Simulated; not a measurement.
**Run report: AlHOF, molecular dynamics (part 1 of 3)**

AlHOF, multiplicity 2, computed with UKS B3LYP-D4/def2-SVP.

It belongs to a series of runs on one base structure; here: dynamics from the highest image of the converged band. Figures and captions count atoms from 1; the log counts them from 0 in places.

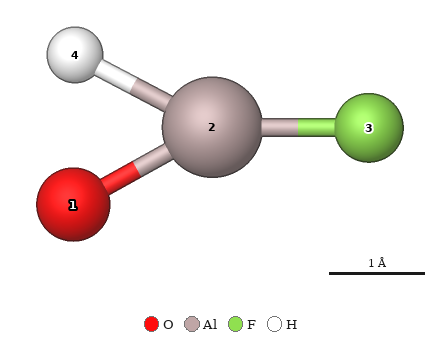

Figure 1. The starting structure (ball-and-stick view, seen on its broad side; atoms are numbered from 1 in the order of the input). Sticks mark near contacts.

## Input
```yaml
crystal:
  periodic: [false, false, false]
  atoms:
    - { symbol: O, position_ang: [-1.326613, 0.276128, -0.280116] }
    - { symbol: Al, position_ang: [0.222041, -0.206896, 0.138359] }
    - { symbol: F, position_ang: [1.242605, -1.250907, 0.909954] }
    - { symbol: H, position_ang: [-0.082635, 1.121375, -0.788597] }
magnetization:
  spin_polarized: true
  initial_magnetization: 1
basis:
  gaussian: { orbitals: def2-SVP }
hamiltonian:
  xc: b3lyp
  dispersion: d4
md:
  timestep: 0.5
  n_steps: 200
  ensemble: nve
  temperature: 300.0
  initial_velocities: maxwell_boltzmann
  seed: 11464
```

Command:
```bash
dft run input.yaml --threads 1 --pin off --max-ram 2048MiB --backend cpu --events-out ev --progress --plain --runs-dir out
```

## Log
```
Engine: dft, x86_64-unknown-linux-gnu
Functional definition: B3LYP
  parameter a0 = 0.2
  parameter ax = 0.72
  parameter ac = 0.81
  exchange = (1 - a0 - ax)*slater_x + ax*b88_x + a0*exact_x
  correlation = (1 - ac)*vwn_rpa_c + ac*lyp_c
497 factors; integrals over basis functions are off by at most 3.4e-4 eV
mean field evaluation 1: about -11362.2348 eV, gradient 4.8e1 eV
mean field evaluation 2: about -11260.7488 eV, gradient 1.3e2 eV
mean field evaluation 4: about -11371.0034 eV, gradient 1.1e1 eV
mean field evaluation 8: about -11371.4571 eV, gradient 3.1e-1 eV
mean field evaluation 16: about -11371.4585 eV, gradient 2.4e-4 eV
mean field -11371.45849018 eV, -417.8933916626 hartree, gradient 5.3e-5 eV, S^2 0.755478; 0 other end points of the search recorded, 0 dependent functions left out
the calculation of the forces begins
reference -11371.45870076 eV, -417.8933994013 hartree; 16, 15 occupied and 35, 36 virtual orbitals, 497 factors
md step     0: t =     0.00 fs  T =   300.0 K  F+E_penalty+E_count = -11371.52939489 eV  E_kin = 0.077556 eV  conserved = -11371.45183889 eV  (31 SCF iters)
these checks for a lower state are left out or cut short: starts, cluster_reference, orbital_swaps, neighbouring_geometries, increment
497 factors; integrals over basis functions are off by at most 3.3e-4 eV
mean field -11371.45738564 eV, -417.8933510717 hartree, gradient 1.2e-5 eV, S^2 0.755523; 0 other end points of the search recorded, 0 dependent functions left out
the calculation of the forces begins
reference -11371.45759655 eV, -417.8933588225 hartree; 16, 15 occupied and 35, 36 virtual orbitals, 497 factors
md step     1: t =     0.50 fs  T =   294.9 K  F+E_penalty+E_count = -11371.52807436 eV  E_kin = 0.076234 eV  conserved = -11371.45184047 eV  (34 SCF iters)
[... from here on the SCF iterations and repeated set-up lines of each step are left out, up to the last step ...]
md step     2: t =     1.00 fs  T =   280.0 K  F+E_penalty+E_count = -11371.52420349 eV  E_kin = 0.072385 eV  conserved = -11371.45181838 eV  (35 SCF iters)
md step     3: t =     1.50 fs  T =   256.9 K  F+E_penalty+E_count = -11371.51818218 eV  E_kin = 0.066411 eV  conserved = -11371.45177074 eV  (35 SCF iters)
md step     4: t =     2.00 fs  T =   228.6 K  F+E_penalty+E_count = -11371.51080560 eV  E_kin = 0.059106 eV  conserved = -11371.45169951 eV  (34 SCF iters)
md step     5: t =     2.50 fs  T =   199.7 K  F+E_penalty+E_count = -11371.50322791 eV  E_kin = 0.051617 eV  conserved = -11371.45161100 eV  (34 SCF iters)
md step     6: t =     3.00 fs  T =   175.4 K  F+E_penalty+E_count = -11371.49685995 eV  E_kin = 0.045345 eV  conserved = -11371.45151527 eV  (29 SCF iters)
md step     7: t =     3.50 fs  T =   161.6 K  F+E_penalty+E_count = -11371.49321086 eV  E_kin = 0.041787 eV  conserved = -11371.45142427 eV  (30 SCF iters)
md step     8: t =     4.00 fs  T =   163.8 K  F+E_penalty+E_count = -11371.49370432 eV  E_kin = 0.042355 eV  conserved = -11371.45134886 eV  (30 SCF iters)
md step     9: t =     4.50 fs  T =   186.5 K  F+E_penalty+E_count = -11371.49951584 eV  E_kin = 0.048221 eV  conserved = -11371.45129498 eV  (30 SCF iters)
md step    10: t =     5.00 fs  T =   233.0 K  F+E_penalty+E_count = -11371.51148458 eV  E_kin = 0.060223 eV  conserved = -11371.45126131 eV  (29 SCF iters)
md step    11: t =     5.50 fs  T =   305.2 K  F+E_penalty+E_count = -11371.53013876 eV  E_kin = 0.078901 eV  conserved = -11371.45123816 eV  (29 SCF iters)
md step    12: t =     6.00 fs  T =   404.8 K  F+E_penalty+E_count = -11371.55585124 eV  E_kin = 0.104643 eV  conserved = -11371.45120817 eV  (30 SCF iters)
md step    13: t =     6.50 fs  T =   533.7 K  F+E_penalty+E_count = -11371.58911362 eV  E_kin = 0.137965 eV  conserved = -11371.45114907 eV  (30 SCF iters)
md step    14: t =     7.00 fs  T =   695.7 K  F+E_penalty+E_count = -11371.63089394 eV  E_kin = 0.179856 eV  conserved = -11371.45103753 eV  (30 SCF iters, 3 dispersion substeps)
md step    15: t =     7.50 fs  T =   898.1 K  F+E_penalty+E_count = -11371.68303080 eV  E_kin = 0.232180 eV  conserved = -11371.45085054 eV  (30 SCF iters, 3 dispersion substeps)
md step    16: t =     8.00 fs  T =  1152.9 K  F+E_penalty+E_count = -11371.74861276 eV  E_kin = 0.298039 eV  conserved = -11371.45057361 eV  (30 SCF iters, 3 dispersion substeps)
md step    17: t =     8.50 fs  T =  1477.8 K  F+E_penalty+E_count = -11371.83225063 eV  E_kin = 0.382039 eV  conserved = -11371.45021173 eV  (28 SCF iters, 3 dispersion substeps)
md step    18: t =     9.00 fs  T =  1896.4 K  F+E_penalty+E_count = -11371.94007166 eV  E_kin = 0.490257 eV  conserved = -11371.44981491 eV  (29 SCF iters, 3 dispersion substeps)
md step    19: t =     9.50 fs  T =  2435.2 K  F+E_penalty+E_count = -11372.07906927 eV  E_kin = 0.629551 eV  conserved = -11371.44951825 eV  (29 SCF iters, 3 dispersion substeps)
md step    20: t =    10.00 fs  T =  3116.2 K  F+E_penalty+E_count = -11372.25519662 eV  E_kin = 0.805599 eV  conserved = -11371.44959773 eV  (29 SCF iters, 3 dispersion substeps)
md step    21: t =    10.50 fs  T =  3941.5 K  F+E_penalty+E_count = -11372.46945568 eV  E_kin = 1.018949 eV  conserved = -11371.45050677 eV  (32 SCF iters, 3 dispersion substeps)
md step    22: t =    11.00 fs  T =  4868.6 K  F+E_penalty+E_count = -11372.71145597 eV  E_kin = 1.258636 eV  conserved = -11371.45282039 eV  (31 SCF iters, 3 dispersion substeps)
md step    23: t =    11.50 fs  T =  5780.5 K  F+E_penalty+E_count = -11372.95125274 eV  E_kin = 1.494384 eV  conserved = -11371.45686861 eV  (30 SCF iters, 3 dispersion substeps)
md step    24: t =    12.00 fs  T =  6475.4 K  F+E_penalty+E_count = -11373.13568932 eV  E_kin = 1.674025 eV  conserved = -11371.46166462 eV  (28 SCF iters, 3 dispersion substeps)
md step    25: t =    12.50 fs  T =  6738.4 K  F+E_penalty+E_count = -11373.20521600 eV  E_kin = 1.742020 eV  conserved = -11371.46319554 eV  (28 SCF iters, 3 dispersion substeps)
md step    26: t =    13.00 fs  T =  6557.0 K  F+E_penalty+E_count = -11373.15112331 eV  E_kin = 1.695107 eV  conserved = -11371.45601603 eV  (27 SCF iters, 3 dispersion substeps)
md step    27: t =    13.50 fs  T =  6324.4 K  F+E_penalty+E_count = -11373.07942978 eV  E_kin = 1.634981 eV  conserved = -11371.44444927 eV  (27 SCF iters, 3 dispersion substeps)
md step    28: t =    14.00 fs  T =  6555.6 K  F+E_penalty+E_count = -11373.13972956 eV  E_kin = 1.694759 eV  conserved = -11371.44497082 eV  (25 SCF iters, 3 dispersion substeps)
md step    29: t =    14.50 fs  T =  7216.4 K  F+E_penalty+E_count = -11373.32319595 eV  E_kin = 1.865575 eV  conserved = -11371.45762105 eV  (25 SCF iters, 3 dispersion substeps)
md step    30: t =    15.00 fs  T =  7730.8 K  F+E_penalty+E_count = -11373.46414873 eV  E_kin = 1.998571 eV  conserved = -11371.46557776 eV  (26 SCF iters, 3 dispersion substeps)
md step    31: t =    15.50 fs  T =  7675.7 K  F+E_penalty+E_count = -11373.44853829 eV  E_kin = 1.984318 eV  conserved = -11371.46422072 eV  (26 SCF iters, 5 dispersion substeps)
md step    32: t =    16.00 fs  T =  7075.7 K  F+E_penalty+E_count = -11373.28840142 eV  E_kin = 1.829221 eV  conserved = -11371.45918043 eV  (29 SCF iters, 5 dispersion substeps)
md step    33: t =    16.50 fs  T =  6185.1 K  F+E_penalty+E_count = -11373.05365896 eV  E_kin = 1.598981 eV  conserved = -11371.45467818 eV  (29 SCF iters, 3 dispersion substeps)
md step    34: t =    17.00 fs  T =  5256.1 K  F+E_penalty+E_count = -11372.81060625 eV  E_kin = 1.358808 eV  conserved = -11371.45179851 eV  (29 SCF iters, 3 dispersion substeps)
md step    35: t =    17.50 fs  T =  4459.3 K  F+E_penalty+E_count = -11372.60308866 eV  E_kin = 1.152814 eV  conserved = -11371.45027514 eV  (32 SCF iters, 3 dispersion substeps)
md step    36: t =    18.00 fs  T =  3887.9 K  F+E_penalty+E_count = -11372.45468808 eV  E_kin = 1.005092 eV  conserved = -11371.44959592 eV  (32 SCF iters, 3 dispersion substeps)
md step    37: t =    18.50 fs  T =  3584.1 K  F+E_penalty+E_count = -11372.37590522 eV  E_kin = 0.926555 eV  conserved = -11371.44935044 eV  (32 SCF iters, 3 dispersion substeps)
md step    38: t =    19.00 fs  T =  3563.4 K  F+E_penalty+E_count = -11372.37053682 eV  E_kin = 0.921206 eV  conserved = -11371.44933066 eV  (32 SCF iters, 3 dispersion substeps)
md step    39: t =    19.50 fs  T =  3827.1 K  F+E_penalty+E_count = -11372.43890020 eV  E_kin = 0.989384 eV  conserved = -11371.44951613 eV  (31 SCF iters, 3 dispersion substeps)
md step    40: t =    20.00 fs  T =  4363.3 K  F+E_penalty+E_count = -11372.57809928 eV  E_kin = 1.128000 eV  conserved = -11371.45009888 eV  (29 SCF iters, 3 dispersion substeps)
md step    41: t =    20.50 fs  T =  5134.8 K  F+E_penalty+E_count = -11372.77897046 eV  E_kin = 1.327440 eV  conserved = -11371.45153083 eV  (31 SCF iters, 3 dispersion substeps)
md step    42: t =    21.00 fs  T =  6052.0 K  F+E_penalty+E_count = -11373.01904678 eV  E_kin = 1.564569 eV  conserved = -11371.45447754 eV  (29 SCF iters, 3 dispersion substeps)
md step    43: t =    21.50 fs  T =  6938.8 K  F+E_penalty+E_count = -11373.25329496 eV  E_kin = 1.793822 eV  conserved = -11371.45947307 eV  (29 SCF iters, 3 dispersion substeps)
md step    44: t =    22.00 fs  T =  7516.5 K  F+E_penalty+E_count = -11373.40869061 eV  E_kin = 1.943171 eV  conserved = -11371.46551964 eV  (28 SCF iters, 3 dispersion substeps)
md step    45: t =    22.50 fs  T =  7490.7 K  F+E_penalty+E_count = -11373.40378936 eV  E_kin = 1.936506 eV  conserved = -11371.46728293 eV  (28 SCF iters, 3 dispersion substeps)
md step    46: t =    23.00 fs  T =  6852.6 K  F+E_penalty+E_count = -11373.22803750 eV  E_kin = 1.771525 eV  conserved = -11371.45651227 eV  (28 SCF iters, 3 dispersion substeps)
md step    47: t =    23.50 fs  T =  6192.9 K  F+E_penalty+E_count = -11373.04050602 eV  E_kin = 1.600998 eV  conserved = -11371.43950772 eV  (28 SCF iters, 3 dispersion substeps)
md step    48: t =    24.00 fs  T =  6272.6 K  F+E_penalty+E_count = -11373.06289648 eV  E_kin = 1.621588 eV  conserved = -11371.44130804 eV  (28 SCF iters, 3 dispersion substeps)
md step    49: t =    24.50 fs  T =  7015.7 K  F+E_penalty+E_count = -11373.27261818 eV  E_kin = 1.813702 eV  conserved = -11371.45891573 eV  (28 SCF iters, 3 dispersion substeps)
md step    50: t =    25.00 fs  T =  7620.3 K  F+E_penalty+E_count = -11373.43773219 eV  E_kin = 1.970012 eV  conserved = -11371.46772034 eV  (29 SCF iters, 3 dispersion substeps)
md step    51: t =    25.50 fs  T =  7577.8 K  F+E_penalty+E_count = -11373.42384671 eV  E_kin = 1.959010 eV  conserved = -11371.46483686 eV  (30 SCF iters, 3 dispersion substeps)
md step    52: t =    26.00 fs  T =  6959.7 K  F+E_penalty+E_count = -11373.25799909 eV  E_kin = 1.799222 eV  conserved = -11371.45877692 eV  (30 SCF iters, 3 dispersion substeps)
md step    53: t =    26.50 fs  T =  6066.6 K  F+E_penalty+E_count = -11373.02245902 eV  E_kin = 1.568330 eV  conserved = -11371.45412855 eV  (31 SCF iters, 3 dispersion substeps)
md step    54: t =    27.00 fs  T =  5158.3 K  F+E_penalty+E_count = -11372.78502473 eV  E_kin = 1.333512 eV  conserved = -11371.45151246 eV  (32 SCF iters, 3 dispersion substeps)
md step    55: t =    27.50 fs  T =  4390.6 K  F+E_penalty+E_count = -11372.58537113 eV  E_kin = 1.135055 eV  conserved = -11371.45031645 eV  (32 SCF iters, 3 dispersion substeps)
md step    56: t =    28.00 fs  T =  3837.3 K  F+E_penalty+E_count = -11372.44190288 eV  E_kin = 0.992012 eV  conserved = -11371.44989112 eV  (32 SCF iters, 3 dispersion substeps)
md step    57: t =    28.50 fs  T =  3525.2 K  F+E_penalty+E_count = -11372.36111955 eV  E_kin = 0.911334 eV  conserved = -11371.44978575 eV  (32 SCF iters, 3 dispersion substeps)
md step    58: t =    29.00 fs  T =  3461.5 K  F+E_penalty+E_count = -11372.34467519 eV  E_kin = 0.894863 eV  conserved = -11371.44981233 eV  (32 SCF iters, 3 dispersion substeps)
md step    59: t =    29.50 fs  T =  3644.5 K  F+E_penalty+E_count = -11372.39214004 eV  E_kin = 0.942177 eV  conserved = -11371.44996268 eV  (33 SCF iters, 3 dispersion substeps)
md step    60: t =    30.00 fs  T =  4064.7 K  F+E_penalty+E_count = -11372.50114043 eV  E_kin = 1.050810 eV  conserved = -11371.45033032 eV  (29 SCF iters, 3 dispersion substeps)
md step    61: t =    30.50 fs  T =  4700.0 K  F+E_penalty+E_count = -11372.66619005 eV  E_kin = 1.215039 eV  conserved = -11371.45115084 eV  (32 SCF iters, 3 dispersion substeps)
md step    62: t =    31.00 fs  T =  5501.2 K  F+E_penalty+E_count = -11372.87499941 eV  E_kin = 1.422164 eV  conserved = -11371.45283548 eV  (31 SCF iters, 3 dispersion substeps)
md step    63: t =    31.50 fs  T =  6367.5 K  F+E_penalty+E_count = -11373.10195087 eV  E_kin = 1.646128 eV  conserved = -11371.45582311 eV  (31 SCF iters, 3 dispersion substeps)
md step    64: t =    32.00 fs  T =  7125.3 K  F+E_penalty+E_count = -11373.30224941 eV  E_kin = 1.842044 eV  conserved = -11371.46020523 eV  (30 SCF iters, 3 dispersion substeps)
md step    65: t =    32.50 fs  T =  7535.4 K  F+E_penalty+E_count = -11373.41262953 eV  E_kin = 1.948058 eV  conserved = -11371.46457150 eV  (29 SCF iters, 3 dispersion substeps)
md step    66: t =    33.00 fs  T =  7386.2 K  F+E_penalty+E_count = -11373.37416151 eV  E_kin = 1.909490 eV  conserved = -11371.46467142 eV  (28 SCF iters, 3 dispersion substeps)
md step    67: t =    33.50 fs  T =  6715.7 K  F+E_penalty+E_count = -11373.19227717 eV  E_kin = 1.736144 eV  conserved = -11371.45613287 eV  (29 SCF iters, 3 dispersion substeps)
md step    68: t =    34.00 fs  T =  5967.3 K  F+E_penalty+E_count = -11372.98760856 eV  E_kin = 1.542658 eV  conserved = -11371.44495045 eV  (28 SCF iters, 3 dispersion substeps)
md step    69: t =    34.50 fs  T =  5655.9 K  F+E_penalty+E_count = -11372.90767388 eV  E_kin = 1.462162 eV  conserved = -11371.44551168 eV  (30 SCF iters, 3 dispersion substeps)
md step    70: t =    35.00 fs  T =  5771.9 K  F+E_penalty+E_count = -11372.94785079 eV  E_kin = 1.492143 eV  conserved = -11371.45570755 eV  (29 SCF iters, 3 dispersion substeps)
md step    71: t =    35.50 fs  T =  5848.5 K  F+E_penalty+E_count = -11372.97365903 eV  E_kin = 1.511964 eV  conserved = -11371.46169546 eV  (29 SCF iters, 3 dispersion substeps)
md step    72: t =    36.00 fs  T =  5547.2 K  F+E_penalty+E_count = -11372.89457184 eV  E_kin = 1.434068 eV  conserved = -11371.46050365 eV  (29 SCF iters, 3 dispersion substeps)
md step    73: t =    36.50 fs  T =  4875.2 K  F+E_penalty+E_count = -11372.71698602 eV  E_kin = 1.260342 eV  conserved = -11371.45664384 eV  (29 SCF iters, 3 dispersion substeps)
md step    74: t =    37.00 fs  T =  4012.4 K  F+E_penalty+E_count = -11372.49059899 eV  E_kin = 1.037298 eV  conserved = -11371.45330061 eV  (32 SCF iters, 3 dispersion substeps)
md step    75: t =    37.50 fs  T =  3137.1 K  F+E_penalty+E_count = -11372.26223694 eV  E_kin = 0.811007 eV  conserved = -11371.45123021 eV  (32 SCF iters, 3 dispersion substeps)
md step    76: t =    38.00 fs  T =  2367.2 K  F+E_penalty+E_count = -11372.06213805 eV  E_kin = 0.611965 eV  conserved = -11371.45017310 eV  (32 SCF iters, 3 dispersion substeps)
md step    77: t =    38.50 fs  T =  1765.8 K  F+E_penalty+E_count = -11371.90620483 eV  E_kin = 0.456488 eV  conserved = -11371.44971655 eV  (29 SCF iters, 3 dispersion substeps)
md step    78: t =    39.00 fs  T =  1361.6 K  F+E_penalty+E_count = -11371.80155723 eV  E_kin = 0.352006 eV  conserved = -11371.44955167 eV  (30 SCF iters, 3 dispersion substeps)
md step    79: t =    39.50 fs  T =  1166.0 K  F+E_penalty+E_count = -11371.75092116 eV  E_kin = 0.301423 eV  conserved = -11371.44949841 eV  (30 SCF iters, 3 dispersion substeps)
md step    80: t =    40.00 fs  T =  1182.7 K  F+E_penalty+E_count = -11371.75522863 eV  E_kin = 0.305743 eV  conserved = -11371.44948532 eV  (32 SCF iters, 3 dispersion substeps)
md step    81: t =    40.50 fs  T =  1412.4 K  F+E_penalty+E_count = -11371.81466224 eV  E_kin = 0.365121 eV  conserved = -11371.44954113 eV  (29 SCF iters, 3 dispersion substeps)
md step    82: t =    41.00 fs  T =  1850.6 K  F+E_penalty+E_count = -11371.92823291 eV  E_kin = 0.478423 eV  conserved = -11371.44980964 eV  (30 SCF iters, 3 dispersion substeps)
md step    83: t =    41.50 fs  T =  2479.9 K  F+E_penalty+E_count = -11372.09169327 eV  E_kin = 0.641098 eV  conserved = -11371.45059483 eV  (28 SCF iters, 3 dispersion substeps)
md step    84: t =    42.00 fs  T =  3252.4 K  F+E_penalty+E_count = -11372.29322776 eV  E_kin = 0.840820 eV  conserved = -11371.45240782 eV  (28 SCF iters, 3 dispersion substeps)
md step    85: t =    42.50 fs  T =  4064.0 K  F+E_penalty+E_count = -11372.50649199 eV  E_kin = 1.050620 eV  conserved = -11371.45587244 eV  (27 SCF iters, 3 dispersion substeps)
md step    86: t =    43.00 fs  T =  4728.3 K  F+E_penalty+E_count = -11372.68337699 eV  E_kin = 1.222352 eV  conserved = -11371.46102466 eV  (27 SCF iters, 3 dispersion substeps)
md step    87: t =    43.50 fs  T =  5001.8 K  F+E_penalty+E_count = -11372.75830141 eV  E_kin = 1.293057 eV  conserved = -11371.46524467 eV  (30 SCF iters, 3 dispersion substeps)
md step    88: t =    44.00 fs  T =  4762.5 K  F+E_penalty+E_count = -11372.69263613 eV  E_kin = 1.231204 eV  conserved = -11371.46143231 eV  (30 SCF iters, 3 dispersion substeps)
```

Cost: the B3LYP-D4/def2-SVP dynamics run behind this (4 atoms in its input) took 4.1 min of wall time on one thread of AMD EPYC 7B13 (Zen 3), with a peak memory of 0.14 GiB. The host was shared, and the program was a development build.
